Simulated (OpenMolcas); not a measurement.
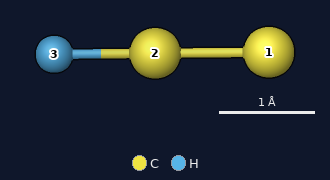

The structure as given in the input (ball-and-stick view, seen on its broad side; atoms are numbered from 1 in the order of the input). Bond lengths as drawn: C–C 1.20 Å and C–H 1.07 Å.

# Run report: C2H (charge +1), single-point calculation

System: C2H, charge +1.
Method: CASPT2/STO-3G (OpenMolcas 26.06).

The geometry is that of the parent species in another charge or spin state. The geometry comes from this level: PBE0-D4/def2-TZVP.

## Input file
```
>>> EXPORT MOLCAS_PRINT=2

&GATEWAY
  BasLib=$CurrDir
  Coord
  3
  angstrom
  C        0.615300       0.875800       0.435300
  C       -0.023900      -0.034000      -0.016400
  H       -0.591400      -0.841800      -0.418800
  Basis=STO-3G
  Group=NoSym

&SEWARD

&RASSCF
  FileOrb=$CurrDir/step2.RasOrb
  Spin=1
  Nactel=4 0 0
  Inactive=4
  Ras2=4
  OrbListing=Nothing

&CASPT2
  Imaginary=0.1
  Frozen=2
```

Machine: 1 thread of Arm Neoverse V1, 24 GiB of memory available, shared host.

Launched with:
```bash
export MOLCAS_MEM=1860
pymolcas step3.inp > step3.log
```

## Output
```
--- Start Module: gateway ---

                                              &GATEWAY

                       available to each process: 1.9 GB of memory, 1 thread

 Basis Set     1 Label: C.STO-3G
 Basis set is read from library:.
 basistype.tbl is not found

 Basis Set     2 Label: H.STO-3G
 Basis set is read from library:.
 basistype.tbl is not found

++    Symmetry information:
      ---------------------

                    Character Table for C1

                             E
                    a        1  x, y, xy, Rz, z, xz, Ry, yz, Rx, I
--

++    Basis set information:
      ----------------------

      Basis set label: C.STO-3G.........

      Electronic valence basis set:
      ------------------
      Associated Effective Charge   6.000000 au
      Associated Actual Charge      6.000000 au
      Nuclear Model: Point charge

      Shell  nPrim  nBasis  Cartesian Spherical Contaminant
         s       6       2        X
         p       3       1        X

      Basis set label: H.STO-3G.........

      Electronic valence basis set:
      ------------------
      Associated Effective Charge   1.000000 au
      Associated Actual Charge      1.000000 au
      Nuclear Model: Point charge

      Shell  nPrim  nBasis  Cartesian Spherical Contaminant
         s       3       1        X
--

++    Molecular structure info:
      -------------------------

                    ************************************************
                    **** Cartesian Coordinates / bohr, angstrom ****
                    ************************************************

     Center  Label                x              y              z                     x              y              z
        1      C1               1.162748       1.655022       0.822598              0.615300       0.875800       0.435300
        2      C2              -0.045164      -0.064251      -0.030992             -0.023900      -0.034000      -0.016400
        3      H3              -1.117584      -1.590771      -0.791417             -0.591400      -0.841800      -0.418800

                    ***************************************
                    *    InterNuclear Distances / bohr    *
                    ***************************************

               1 C1            2 C2            3 H3
    1 C1       0.000000
    2 C2       2.267943        0.000000
    3 H3       4.282539        2.014596        0.000000

                    *******************************************
                    *    InterNuclear Distances / angstrom    *
                    *******************************************

               1 C1            2 C2            3 H3
    1 C1       0.000000
    2 C2       1.200144        0.000000
    3 H3       2.266222        1.066078        0.000000

                    **************************************
                    *    Valence Bond Angles / degree    *
                    **************************************
                          Atom centers                 Phi
                      1 C1       2 C2       3 H3       179.93
--

            Nuclear Potential Energy             20.25271466 au

--- Stop Module: gateway /rc=_RC_ALL_IS_WELL_ ---

--- Start Module: seward ---

                                              &SEWARD

                       available to each process: 1.9 GB of memory, 1 thread

               SEWARD will generate:
                  Multipole Moment integrals up to order  2
                  Kinetic Energy integrals
                  Nuclear Attraction integrals (point charge)
                  One-Electron Hamiltonian integrals
                  Velocity integrals
                  Orbital angular momentum around (  0.4912   0.6992   0.3480 )
                  Velocity quadrupole around (  0.4912   0.6992   0.3480 )
                  Two-Electron Repulsion integrals

                   Integrals are discarded if absolute value <: 1.00E-14
                   Integral cutoff threshold is set to       <: 1.00E-16

            Nuclear Potential Energy             20.25271466 au

      Basis set specifications :
      Symmetry species         a
      Basis functions           11

--- Stop Module: seward /rc=_RC_ALL_IS_WELL_ ---

--- Start Module: rasscf ---

                                              &RASSCF

                       available to each process: 1.9 GB of memory, 1 thread

      Header of the ONEINT file:
      --------------------------

      OrdInt status: non-squared

      Cartesian coordinates in angstrom:
      -----------------------------------------------------
      No.  Label        X            Y            Z
      -----------------------------------------------------
       1   C1         0.61530000   0.87580000   0.43530000
       2   C2        -0.02390000  -0.03400000  -0.01640000
       3   H3        -0.59140000  -0.84180000  -0.41880000
      -----------------------------------------------------
      Nuclear repulsion energy =   20.25271466

++    Wave function specifications:
      -----------------------------

      Number of closed shell electrons           8
      Number of electrons in active shells       4
      Max number of holes in RAS1 space          0
      Max nr of electrons in RAS3 space          0
      Number of inactive orbitals                4
      Number of active orbitals                  4
      Number of secondary orbitals               3
      Spin quantum number                      0.0
      State symmetry                             1
--

++    Orbital specifications:
      -----------------------

      Symmetry species                           1
                                                 a
      Frozen orbitals                            0
      Inactive orbitals                          4
      Active orbitals                            4
      RAS1 orbitals                              0
      RAS2 orbitals                              4
      RAS3 orbitals                              0
      Secondary orbitals                         3
      Deleted orbitals                           0
      Number of basis functions                 11
--

++    CI expansion specifications:
      ----------------------------

      Number of CSFs                            20
      Number of spin combinations               21
      Number of determinants                    36
      Number of root(s) required                 1
      Root chosen for geometry opt.              1
      CI root used                               1

      highest root included in the CI            1
      max. size of the explicit Hamiltonian     20
--

++    Optimization specifications:
      ----------------------------

      RASSCF algorithm: Conventional
      Maximum number of macro iterations       200
      Maximum number of SX iterations          100
      Threshold for RASSCF energy            1.000E-08
      Threshold for max MO rotation          1.000E-01
      Threshold for max BLB element          1.000E-04
      Level shift parameter                  5.000E-01
      Make Quasi-Newton update
--

      The MO-coefficients are taken from the file:
      step2.RasOrb
      Title: RASSCF average (pseudo-natural) orbitals

      Total molecular charge    1.00

      ************************************************************************************************************************
      *                                            Wave function control section                                             *
      ************************************************************************************************************************

                                         RASSCF iterations: Energy and convergence statistics
                                         ----------------------------------------------------

          iter iter root      energy       change     param      element    value   shift minimum  type update hh:mm:ss
 Nr of preliminary CI iterations:   1
        1   1    3    1   -74.83846743    0.00E+00  -3.70E-05    3  11 1 -3.81E-05   0.05   0.00    SX    NO    0:00:00
        2   1    3    1   -74.83846743   -2.98E-09  -2.04E-05    3  11 1 -1.77E-05   0.05   0.00    SX    NO    0:00:00
        3   1    3    1   -74.83846743   -7.27E-10  -1.34E-05    7   9 1  8.21E-06   0.05   0.00    SX    NO    0:00:00
        4   1    3    1   -74.83846743   -2.75E-10  -8.85E-06    7   9 1  5.46E-06   0.05   0.00    SX    NO    0:00:00
      Convergence after  4 iterations
        5   1    3    1   -74.83846743   -1.52E-10  -8.85E-06    7   9 1  4.01E-06   0.05   0.00    SX    NO    0:00:00

      ************************************************************************************************************************
                                                      Wave function printout:
                       occupation of active orbitals, and spin coupling of open shells (u,d: Spin up or down)
      ************************************************************************************************************************

      Note: transformation to natural orbitals
      has been made, which may change the order of the CSFs.

      printout of CI-coefficients larger than  0.05 for root  1
      energy=     -74.838467
      conf/sym  1111     Coeff  Weight
             1  2200  -0.68291 0.46637
             6  2020   0.68172 0.46474
            10  udud   0.15205 0.02312
            14  0202   0.13811 0.01907
            15  uudd  -0.08748 0.00765
            20  0022  -0.13798 0.01904

      Natural orbitals and occupation numbers for root  1
      sym 1:   1.893001   1.001664   0.998336   0.106999

      ************************************************************************************************************************
      *                                                    Final results                                                     *
      ************************************************************************************************************************

++    Final optimization conditions:
      ------------------------------

      Average CI energy                             -74.83846743
      RASSCF energy for state  1                    -74.83846743
      Super-CI energy                                -0.00000000
      RASSCF energy change                           -0.00000000
      Max change in MO coefficients               6.939E-06
      Max non-diagonal density matrix element    -8.849E-06
      Maximum BLB matrix element                  4.007E-06
      (orbital pair   7,   9 in symmetry   1)
      Norm of electronic gradient            6.328E-06
--

      Final state energy(ies):
      ------------------------

::    RASSCF root number  1 Total energy:    -74.83846743
      Von Neumann Entropy (Root   1) =  1.30108

      Mulliken population analysis for root number:  1
      -----------------------------------------------

++    Molecular charges:
      ------------------

      Mulliken charges per centre
      ---------------------------

                C1      C2      H3
      Total    5.4431  5.8451  0.7118

      N-E      0.5569  0.1549  0.2882

      Total electronic charge=   12.000000

      Total            charge=    1.000000
--

      Expectation values of various properties for root number:  1
      -----------------------------------------------------------

++    Molecular properties:
      ---------------------

      Charge (e):
                      =    1.0000
      Dipole Moment (debye):
      Origin of the operator (angstrom)=    0.2599    0.3700    0.1841
                   X= -5.0059E-02               Y= -7.0196E-02               Z= -3.3733E-02           Total=  9.2582E-02
      Center of Charge (angstrom)
                     X=    0.24952749               Y=    0.35539828               Z=    0.17710819
      Quadrupole Moment (debye*angstrom):
      Origin of the operator (angstrom)=    0.2599    0.3700    0.1841
                  XX= -8.0504E+00              XY=  2.4992E+00              XZ=  6.1164E-01              YY= -6.6061E+00
                  YZ=  1.5927E+00              ZZ= -8.1190E+00
      In traceless form (debye*angstrom)
                  XX= -6.8785E-01              XY=  3.7488E+00              XZ=  9.1746E-01              YY=  1.4786E+00
                  YZ=  2.3891E+00              ZZ= -7.9073E-01
--

      Average orbitals are written to the RASORB file
      Natural orbitals for root   1 are written to the RASORB.1 file
      Spin density orbitals for root   1 are written to the SPDORB.1 file

--- Stop Module: rasscf /rc=_RC_ALL_IS_WELL_ ---

--- Start Module: caspt2 ---

                                              &CASPT2

                       available to each process: 1.9 GB of memory, 1 thread

 ###############################################################################
 ###    WARNING: User changed nr of frozen orbitals.                         ###
 ###############################################################################

++    Wave function specifications:
      -----------------------------

      Number of closed shell electrons           4
      Number of electrons in active shells       4
      Max number of holes in RAS1 space          0
      Max number of electrons in RAS3 space      0
      Number of inactive orbitals                2
      Number of active orbitals                  4
      Number of secondary orbitals               3
      Spin quantum number                      0.0
      State symmetry                             1
      Number of CSFs                            20
      Number of CASSCF root(s) available         1
      CASPT2 state passed to geometry opt.       1
      A file JOBMIX will be created
      This is a CASSCF or RASSCF reference function
--

++    Orbital specifications:
      -----------------------

      Symmetry species                           1
                                                 a
      Frozen orbitals                            2
      Inactive orbitals                          2
      Active orbitals                            4
      Secondary orbitals                         3
      Deleted orbitals                           0
      Number of basis functions                 11
--

++    CASPT2 specifications:
      ----------------------

      Type of calculation                        SS-CASPT2
      Fock operator                              state-specific
      IPEA shift                                 0.25
      Real shift                                 0.00
      Imaginary shift                            0.10
      The input orbitals will be transformed to quasi-canonical
--

--------------------------------------------------------------------------------
 Estimated memory requirements:
  POLY3 :                   250840
  RHS:                      252626
  SIGMA :                   250768
  PRPCTL:                        0
 Available workspace:    232490320

++ CASPT2 computation for group   1

********************************************************************************
 Multi-State initialization phase begins for group   1
--------------------------------------------------------------------------------
********************************************************************************
 Compute H0 matrices for state    1
--------------------------------------------------------------------------------
--------------------------------------------------------------------------------
 H0 matrices have been computed.

********************************************************************************
  CASPT2 EQUATION SOLUTION
--------------------------------------------------------------------------------

  Total nr of CASPT2 parameters:
   Before reduction:         767
   After  reduction:         532

 Variance of |WF0>:       0.1300601255

 The contributions to the second order correlation energy in atomic units.
-----------------------------------------------------------------------------------------------------------------------------
  IT.      VJTU        VJTI        ATVX        AIVX        VJAI        BVAT        BJAT        BJAI        TOTAL       RNORM
-----------------------------------------------------------------------------------------------------------------------------
   1    -0.002053   -0.000794   -0.012287   -0.014960   -0.002063   -0.001124   -0.008225   -0.013536   -0.055042    0.000593
   2    -0.002055   -0.000795   -0.012288   -0.014974   -0.002065   -0.001129   -0.008236   -0.013539   -0.055081    0.000054
   3    -0.002055   -0.000795   -0.012287   -0.014974   -0.002065   -0.001130   -0.008236   -0.013540   -0.055082    0.000004
-----------------------------------------------------------------------------------------------------------------------------

  FINAL CASPT2 RESULT:

      Reference energy:         -74.8384674341
      E2 (Non-variational):      -0.0550815649
      Shift correction:          -0.0001427041
      E2 (Variational):          -0.0552242691
      Total energy:             -74.8936917031
      Residual norm:              0.0000003693
      Reference weight:           0.97431

      Contributions to the CASPT2 correlation energy
      Active & Virtual Only:         -0.0134171200
      One Inactive Excited:          -0.0252651561
      Two Inactive Excited:          -0.0163992889

++ Denominators, etc.
--------------------------------------------------------------------------------------------------------------
 Report on small energy denominators, large coefficients, and large energy contributions.
CASE  SYMM ACTIVE-MIX  NON-ACTIVE INDICES          DENOMINATOR     RHS VALUE       COEFFICIENT     CONTRIBUTION
ATVX     1  Mu1.0010  Se1.009                       1.29552587      0.10169334     -0.07811879     -0.00794416
ATVX     1  Mu1.0012  Se1.009                       1.46075438     -0.06364483      0.04328858     -0.00275509
AIVX     1  Mu1.0012  In1.003 Se1.010               2.34972321      0.09081331     -0.03882486     -0.00352581
AIVX     1  Mu1.0003  In1.004 Se1.010               1.41746024     -0.04205128      0.02932315     -0.00123308
AIVX     1  Mu1.0011  In1.003 Se1.011               2.94408818      0.07608083     -0.02615107     -0.00198960
AIVX     1  Mu1.0012  In1.003 Se1.011               2.97783115      0.09355415     -0.03162432     -0.00295859
AIVX     1  Mu1.0011  In1.004 Se1.011               2.57258557     -0.06422671      0.02529335     -0.00162451
BJAIP    1  Se1.010 In1.004 Se1.010 In1.004         2.57925622      0.12165805     -0.04719919     -0.00574216
--

   (Skipping property calculation,
    use PROP keyword to activate)
--

  Total CASPT2 energies:
::    CASPT2 Root  1     Total energy:    -74.89369170

  A NEW JOBIPH FILE NAMED 'JOBMIX' IS PREPARED.
********************************************************************************
--- Stop Module: caspt2 /rc=_RC_ALL_IS_WELL_ ---

.##################.
.# Happy landing! #.
.##################.

    Timing: Wall=1.61 User=1.05 System=0.52
```

## Summary

| quantity | value |
| --- | --- |
| outcome | converged |
| total energy | −74.893692 hartree |
| CASSCF energy | −74.838467 hartree |
| basis functions | 11 |
| wall time | 2 s |
| peak memory | 0.37 GiB |
